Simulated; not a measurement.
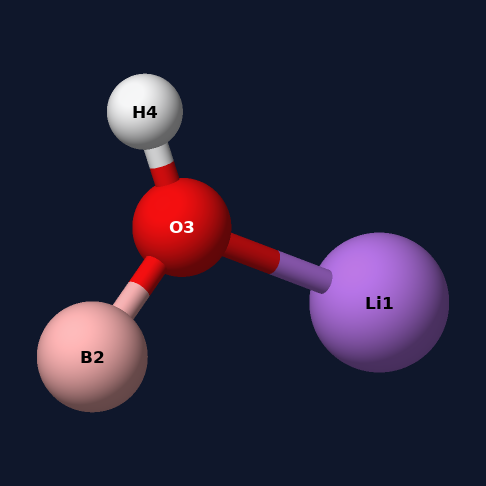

Charge +1, singlet. Computed geometry: PBE0-D4/def2-TZVP optimisation. No frequency run is at hand to confirm it as a minimum.

> What is the geometry at O3?

O3 has 3 neighbours (Li1 at 1.97, B2 at 1.34, H4 at 0.98 Å); the arrangement is trigonal planar.

The PBE0-D4/def2-TZVP run behind this (4 atoms in its input) took 2.4 s of wall time on 2 threads of AMD EPYC 9R45. The host was shared, and the program was a development build.
